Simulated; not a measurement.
# Single-point calculation of Ir

The run: single-point calculation of Ir (slab, 5 atoms in the cell). Method and program: DFT, PBE, plane waves, PAW, no spin polarisation.

Some settings of this run were made unusual or wrong on purpose. Figures and captions count atoms from 1; the log counts them from 0 in places.

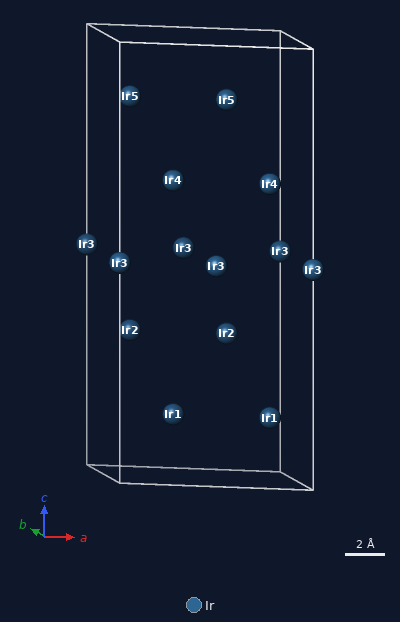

*The structure as given in the input (ball-and-stick view of the 2 × 1 repeat of the cell, with the vacuum cut short, seen slightly off an axis; atoms are numbered from 1 in the order of the input).*

## The input
```yaml
crystal:
  lattice:
    - [5.17211862, 0.0, 0.0]
    - [-2.58605931, 4.47918612, 0.0]
    - [0.0, 0.0, 45.23796017]
  atoms:
    - { symbol: Ir, position: [0.6666666667, 0.3333333333, 0.3155646408] }
    - { symbol: Ir, position: [0.3333333333, 0.6666666667, 0.4068904388] }
    - { symbol: Ir, position: [0.0, 0.0, 0.4999999999] }
    - { symbol: Ir, position: [0.6666666667, 0.3333333333, 0.5931095613] }
    - { symbol: Ir, position: [0.3333333333, 0.6666666667, 0.6844353592] }
basis:
  ecutwfc: 420
kpoints:
  mp_grid: { grid: [15, 15, 1] }
hamiltonian:
  xc: pbe
scf:
  occupations: { method: gaussian, width: 0.1 }
  max_iter: 60
output:
  forces: true
  eigenvalues: true
efield:
  axis: 3
  dipole_correction: true
  ramp_width: 0.04
```

Launched with:
```bash
dft run input.yaml --threads 2 --pin off --max-ram 5632MiB --backend cpu --events-out ev --progress --plain --runs-dir out
```

## The program's output
```
Engine: dft, aarch64-unknown-linux-gnu
Pseudopotentials: kind: paw
Pseudopotential: Ir, paw, valence charge 17, recommended cutoff 420 eV (normal), Ir.paw
Functional definition: PBE
  parameter kappa = 0.804
  parameter beta = 0.06672455060314922
  exchange = pbe_x(kappa = kappa, mu = beta*pi^2/3)
  correlation = pbe_c(beta = beta)
Crystal: 5 atoms, lattice volume = 1048.022 Å³
Basis set: ecut = 420 eV, 20497 PW (Γ), exchange–correlation on 72×72×640 points (8 copies of the dense FFT grid, shifted against one another)
Bands: 51, of which v1, the nominal top of the filled ones, is band 43 counted from 1 (42 counted from 0)
Symmetry: 6 space group operations
k-points: 27 of 225 (time reversal used)
Non-local potential: Ir, projectors of the file, l = 0: 3, l = 1: 2, l = 2: 2, l = 3: 1
PAW form: soft (Blöchl's): semilocal exchange-correlation on the pseudo side does not see the compensation charge
PAW one-centre angular grid: Ir, 590 points (default); XC on 64 Gauss nodes
Initial density: superposition of atomic densities (neutral atoms: chi_scale 0, normalization atom), corrected by the library's trained network
Initial wavefunctions: pseudopotential atomic-orbital guess
Functional: x = pbe(κ = 0.804, μ = 0.2195149727645171), c = pbe(β = 0.06672455060314922)
SCF iter   1: F=—  HF=-59635.745801 eV  |F-HF|=—  |Δ(HF+E_count)|=         —  Δρ=2.96e-2  dr2=7.28e1  ethr=1.77e-3  p=-0.000 e·Å  D=-7.58e-12 V/Å  ΔV_dip=0.00 eV  dr2_dipole=4.34e-8  V_vac-E_F(+/−)=5.41/5.41 eV  ⟨swp⟩=7.3  Hψ=4848  notcnv=0
efield: sawtooth ramp at fractional position 0.9800 (placed from the atoms, in the widest stretch of the axis that holds none; the zero of the levels goes with the place), width 0.0400; the density the first Hamiltonian is built on has a dipole p = -0.000 e·Å; the dipole correction subtracts the counter field D = -7.58e-12 V/Å, which shifts the + side's vacuum level by +0.00 eV against the − side's; the planar-averaged density in the ramp window peaks in size at 2.3e-6 e/Å³
preconditioner: auto → LDOS  [metal: Δε(μ)=0.001 eV  Ē_g=0.780 eV  σ=0.100 eV  W_gap=0.00  n_scr=126 (ndim 8)  ℏωp=7.7 eV  f_vac=0.622  D(μ)=121.90/eV (n_scr^D=1734)  β→1.0]
SCF iter   2: F=—  HF=-59635.666797 eV  |F-HF|=—  |Δ(HF+E_count)|=   7.90e-2  Δρ=2.51e-2  dr2=5.45e1  ethr=1.77e-3  p=-0.000 e·Å  D=-9.88e-7 V/Å  ΔV_dip=0.00 eV  dr2_dipole=9.11e-6  V_vac-E_F(+/−)=5.48/5.48 eV  ⟨swp⟩=2.1  Hψ=1650  notcnv=0
SCF iter   3: F=—  HF=-59635.623646 eV  |F-HF|=—  |Δ(HF+E_count)|=   4.32e-2  Δρ=1.81e-2  dr2=2.82e1  ethr=1.77e-3  p=-0.000 e·Å  D=-5.20e-7 V/Å  ΔV_dip=0.00 eV  dr2_dipole=3.01e-5  V_vac-E_F(+/−)=5.47/5.47 eV  ⟨swp⟩=1.0  Hψ=1377  notcnv=0
SCF iter   4: F=—  HF=-59635.581417 eV  |F-HF|=—  |Δ(HF+E_count)|=   4.22e-2  Δρ=5.17e-3  dr2=1.13e0  ethr=1.77e-3  p=-0.000 e·Å  D=-5.72e-7 V/Å  ΔV_dip=0.00 eV  dr2_dipole=1.40e-6  V_vac-E_F(+/−)=5.48/5.48 eV  ⟨swp⟩=1.1  Hψ=1379  notcnv=0
SCF iter   5: F=—  HF=-59635.580877 eV  |F-HF|=—  |Δ(HF+E_count)|=   5.40e-4  Δρ=3.70e-3  dr2=2.76e-1  ethr=1.33e-3  p=-0.000 e·Å  D=-4.74e-7 V/Å  ΔV_dip=0.00 eV  dr2_dipole=1.60e-7  V_vac-E_F(+/−)=5.49/5.49 eV  ⟨swp⟩=1.0  Hψ=1377  notcnv=0
SCF iter   6: F=—  HF=-59635.578707 eV  |F-HF|=—  |Δ(HF+E_count)|=   2.17e-3  Δρ=1.43e-3  dr2=1.72e-1  ethr=3.25e-4  p=-0.000 e·Å  D=-2.64e-7 V/Å  ΔV_dip=0.00 eV  dr2_dipole=1.21e-6  V_vac-E_F(+/−)=5.50/5.50 eV  ⟨swp⟩=1.0  Hψ=1377  notcnv=0
SCF iter   7: F=—  HF=-59635.580983 eV  |F-HF|=—  |Δ(HF+E_count)|=   2.28e-3  Δρ=3.16e-4  dr2=1.86e-3  ethr=2.03e-4  p=-0.000 e·Å  D=-5.08e-7 V/Å  ΔV_dip=0.00 eV  dr2_dipole=5.23e-8  V_vac-E_F(+/−)=5.50/5.50 eV  ⟨swp⟩=1.0  Hψ=1377  notcnv=0
SCF iter   8: F=—  HF=-59635.582401 eV  |F-HF|=—  |Δ(HF+E_count)|=   1.42e-3  Δρ=1.30e-3  dr2=8.34e-2  ethr=2.19e-6  p=0.000 e·Å  D=3.20e-6 V/Å  ΔV_dip=-0.00 eV  dr2_dipole=5.56e-6  V_vac-E_F(+/−)=5.51/5.51 eV  ⟨swp⟩=2.0  Hψ=1553  notcnv=0
SCF iter   9: F=—  HF=-59635.582009 eV  |F-HF|=—  |Δ(HF+E_count)|=   3.92e-4  Δρ=8.50e-4  dr2=5.41e-2  ethr=2.19e-6  p=-0.000 e·Å  D=-3.73e-7 V/Å  ΔV_dip=0.00 eV  dr2_dipole=6.60e-8  V_vac-E_F(+/−)=5.51/5.51 eV  ⟨swp⟩=1.0  Hψ=1377  notcnv=0
SCF iter  10: F=—  HF=-59635.581979 eV  |F-HF|=—  |Δ(HF+E_count)|=   3.05e-5  Δρ=1.63e-4  dr2=1.21e-3  ethr=2.19e-6  p=0.000 e·Å  D=4.44e-6 V/Å  ΔV_dip=-0.00 eV  dr2_dipole=1.87e-6  V_vac-E_F(+/−)=5.51/5.51 eV  ⟨swp⟩=1.0  Hψ=1377  notcnv=0
SCF iter  11: F=—  HF=-59635.582010 eV  |F-HF|=—  |Δ(HF+E_count)|=   3.17e-5  Δρ=2.66e-4  dr2=6.71e-4  ethr=1.43e-6  p=-0.000 e·Å  D=-9.66e-6 V/Å  ΔV_dip=0.00 eV  dr2_dipole=3.69e-5  V_vac-E_F(+/−)=5.51/5.51 eV  ⟨swp⟩=1.0  Hψ=1377  notcnv=0
SCF iter  12: F=—  HF=-59635.581974 eV  |F-HF|=—  |Δ(HF+E_count)|=   3.64e-5  Δρ=3.50e-5  dr2=3.87e-5  ethr=7.90e-7  p=-0.000 e·Å  D=-2.26e-7 V/Å  ΔV_dip=0.00 eV  dr2_dipole=1.17e-6  V_vac-E_F(+/−)=5.51/5.51 eV  ⟨swp⟩=1.0  Hψ=1377  notcnv=0
SCF iter  13: F=—  HF=-59635.581836 eV  |F-HF|=—  |Δ(HF+E_count)|=   1.38e-4  Δρ=1.33e-5  dr2=3.99e-6  ethr=4.55e-8  p=-0.000 e·Å  D=-1.12e-7 V/Å  ΔV_dip=0.00 eV  dr2_dipole=8.36e-7  V_vac-E_F(+/−)=5.51/5.51 eV  ⟨swp⟩=1.0  Hψ=1377  notcnv=0
SCF iter  14: F=—  HF=-59635.581842 eV  |F-HF|=—  |Δ(HF+E_count)|=   6.37e-6  Δρ=9.52e-6  dr2=2.16e-6  ethr=4.69e-9  p=-0.000 e·Å  D=-1.52e-7 V/Å  ΔV_dip=0.00 eV  dr2_dipole=3.36e-7  V_vac-E_F(+/−)=5.51/5.51 eV  ⟨swp⟩=1.8  Hψ=1452  notcnv=0
SCF iter  15: F=—  HF=-59635.581844 eV  |F-HF|=—  |Δ(HF+E_count)|=   1.86e-6  Δρ=1.65e-5  dr2=2.72e-6  ethr=2.54e-9  p=-0.000 e·Å  D=-2.42e-7 V/Å  ΔV_dip=0.00 eV  dr2_dipole=1.50e-7  V_vac-E_F(+/−)=5.51/5.51 eV  ⟨swp⟩=1.5  Hψ=1407  notcnv=0
SCF iter  16: F=—  HF=-59635.581845 eV  |F-HF|=—  |Δ(HF+E_count)|=   6.80e-7  Δρ=5.08e-6  dr2=6.75e-7  ethr=2.54e-9  p=-0.000 e·Å  D=-1.99e-7 V/Å  ΔV_dip=0.00 eV  dr2_dipole=4.60e-8  V_vac-E_F(+/−)=5.51/5.51 eV  ⟨swp⟩=1.5  Hψ=1405  notcnv=0
SCF iter  17: F=—  HF=-59635.581845 eV  |F-HF|=—  |Δ(HF+E_count)|=   9.94e-8  Δρ=3.48e-6  dr2=1.04e-7  ethr=7.94e-10  p=-0.000 e·Å  D=-1.19e-7 V/Å  ΔV_dip=0.00 eV  dr2_dipole=9.05e-11  V_vac-E_F(+/−)=5.51/5.51 eV  ⟨swp⟩=1.6  Hψ=1415  notcnv=0
SCF iter  18: F=-59635.581845 eV  HF=-59635.581845 eV  |F-HF|=1.34e-7  |Δ(HF+E_count)|=   6.56e-8  Δρ=1.84e-6  dr2=3.85e-8  ethr=1.18e-10  p=-0.000 e·Å  D=-1.34e-7 V/Å  ΔV_dip=0.00 eV  dr2_dipole=5.11e-10  V_vac-E_F(+/−)=5.51/5.51 eV  ⟨swp⟩=4.0  Hψ=3778  notcnv=0
SCF 1 converged in 18 iterations: F = -59635.581845 eV  dr2 = 3.85e-8
  greatest PAW one-centre occupation: 1.001 electrons in one spin orbital (limit 2), on the Ir atom at site 1 (counted from 0), in its partial waves of l = 1
```

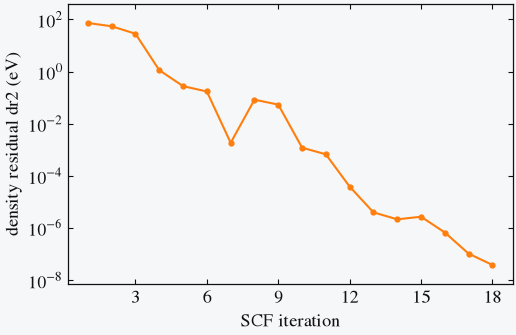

*Convergence of the self-consistent field: density residual dr2 against the SCF iteration.*

The residual comes down, with one marked jump up, by a factor of about 40, at step 8.

```
SCF converged after 18 iterations
Free energy (F): -59635.581845 eV
Harris-Foulkes:  -59635.581845 eV  (|F-HF|=1.34e-7)
Internal energy: -59634.885934 eV  (E = F + TS)
E sigma→0 (E₀):  -59635.233889 eV
Entropy (-TS):   -0.695911 eV (-139.182 meV/atom)
Fermi energy:    -3.451239 eV
Dipole field:    D = -0.000013 V/Å  (p = -0.000078 e·Å, saw-weighted, corrected)
Work function:   Φ+ = 5.5147 eV   Φ− = 5.5141 eV
Levels:          The Fermi level and band energies are counted from a zero that moves with the ramp; work functions are not
--- Per-component energies (eV) ---
  E_band       = -2609.164584
  E_kinetic    = 3110.342458
  E_local      = -78545.725259  (includes V_loc(G=0)·N_el)
  E_nonlocal   = 387.884184
  E_hartree    = 37527.521707
  E_xc         = -1300.533484
  E_vxc        = -1444.795704  (∫ρ·V_xc dr)
  E_paw        = -46125.879235  (= ΣΔE_a)
  E_vpaw       = -1171.912171  (= ΣTr[D̂ρ^β])
  E_aug_tail   = 0.000323  (compensation charges beyond the density's cutoff)
  E_efield     = 0.000000  (sawtooth field / dipole correction)
  E_vefield    = 0.000000  (∫n·V_field dr)
  E_ewald      = 25311.503373
  E_smearing   = -0.695911  (= −TS)
  E_closure    = 0.000000  (closes the sum)
  Σ components = -59635.581845   (vs F -59635.581845, Δ=0.00e0)
--- Forces (eV/Å), atoms counted from 1 ---
  atom   1  Ir     0.00000000     0.00000000     0.35135298
  atom   2  Ir    -0.00000000    -0.00000000    -0.04720137
  atom   3  Ir     0.00000000    -0.00000000     0.00000083
  atom   4  Ir     0.00000000     0.00000000     0.04720317
  atom   5  Ir    -0.00000000    -0.00000000    -0.35135506
  max |Σ_I F_I| component: 5.54e-7 eV/Å
--- Band table (eV; the first three rows and the last of 27) ---
  k-point 0: bands = ["-93.4679", "-93.4679", "-93.4671", "-93.4614", "-93.4614", "-50.4277", "-50.4277", "-50.4239", "-50.4239", "-50.4239", "-50.4239", "-50.4231", "-50.4231", "-50.4225", "-50.4187", "-50.4187", "-50.4187", "-50.4187", "-50.4098", "-50.4098", "-4.4961", "-4.3598", "-4.1468", "-3.9501", "-3.8676", "-3.5918", "-3.5892", "-3.5892", "-3.5858", "-3.5846", "-3.5846", "-3.5793", "-3.5793", "-3.5775", "-3.5775", "-3.5726", "-3.5726", "-3.5563", "-3.5185", "-3.5185", "-3.5162", "-3.5162", "-3.4975", "-3.4975", "-3.4761", "-3.4761", "-3.4639", "-3.4628", "-3.4628", "-3.3006", "-0.1929"]
  k-point 1: bands = ["-93.4679", "-93.4679", "-93.4671", "-93.4614", "-93.4614", "-50.4277", "-50.4277", "-50.4239", "-50.4239", "-50.4239", "-50.4239", "-50.4231", "-50.4231", "-50.4225", "-50.4187", "-50.4187", "-50.4187", "-50.4187", "-50.4098", "-50.4098", "-4.4693", "-4.3337", "-4.1221", "-3.9279", "-3.8489", "-3.5959", "-3.5928", "-3.5862", "-3.5860", "-3.5844", "-3.5822", "-3.5797", "-3.5775", "-3.5747", "-3.5731", "-3.5710", "-3.5677", "-3.5562", "-3.5220", "-3.5218", "-3.5164", "-3.5148", "-3.5056", "-3.4973", "-3.4784", "-3.4759", "-3.4731", "-3.4625", "-3.4454", "-3.2965", "-0.1552"]
  k-point 2: bands = ["-93.4679", "-93.4679", "-93.4671", "-93.4614", "-93.4614", "-50.4277", "-50.4277", "-50.4239", "-50.4239", "-50.4239", "-50.4239", "-50.4231", "-50.4231", "-50.4225", "-50.4187", "-50.4187", "-50.4187", "-50.4187", "-50.4098", "-50.4098", "-4.3906", "-4.2578", "-4.0510", "-3.8658", "-3.7980", "-3.6080", "-3.5965", "-3.5895", "-3.5893", "-3.5850", "-3.5782", "-3.5741", "-3.5661", "-3.5657", "-3.5633", "-3.5597", "-3.5591", "-3.5536", "-3.5321", "-3.5267", "-3.5258", "-3.5138", "-3.5086", "-3.4969", "-3.4844", "-3.4792", "-3.4755", "-3.4616", "-3.4216", "-3.2839", "-0.0449"]
  k-point 26: bands = ["-93.4679", "-93.4679", "-93.4671", "-93.4614", "-93.4614", "-50.4277", "-50.4277", "-50.4239", "-50.4239", "-50.4239", "-50.4239", "-50.4232", "-50.4232", "-50.4225", "-50.4187", "-50.4187", "-50.4187", "-50.4187", "-50.4098", "-50.4098", "-3.6666", "-3.6661", "-3.6661", "-3.6293", "-3.6293", "-3.6041", "-3.5710", "-3.5669", "-3.5669", "-3.5440", "-3.5440", "-3.5436", "-3.5355", "-3.5339", "-3.5339", "-3.5287", "-3.5120", "-3.5120", "-3.5064", "-3.5003", "-3.4798", "-3.4798", "-3.4682", "-3.4682", "-3.4677", "-3.1775", "-3.1775", "-3.1626", "-3.1571", "-3.1571", "0.3966"]
```

## Outcome

```json
{"quantity": "outcome", "value": "converged"}
{"quantity": "electrons treated", "value": "85"}
{"quantity": "free energy", "value": "−59635.5818 eV"}
{"quantity": "Fermi energy", "value": "−3.451 eV"}
{"quantity": "gap on the k-point mesh", "value": "none (metallic)"}
{"quantity": "largest force (length of the vector)", "value": "0.351 eV/Å"}
{"quantity": "hardware", "value": "2 threads of Arm Neoverse V1, 24 GiB of memory available, shared host"}
{"quantity": "wall time", "value": "77 s (CPU time 2.5 min)"}
{"quantity": "peak memory", "value": "1.5 GiB"}
```

## Diagnosis

A setting was made wrong on purpose: a lattice typed in bohr (`crystal.lattice`). Numbers in bohr are read as ångström, so the cell is 1.89 times too large and the atoms hardly bond. The program still converged, but the numbers can't be taken as results for the intended system.
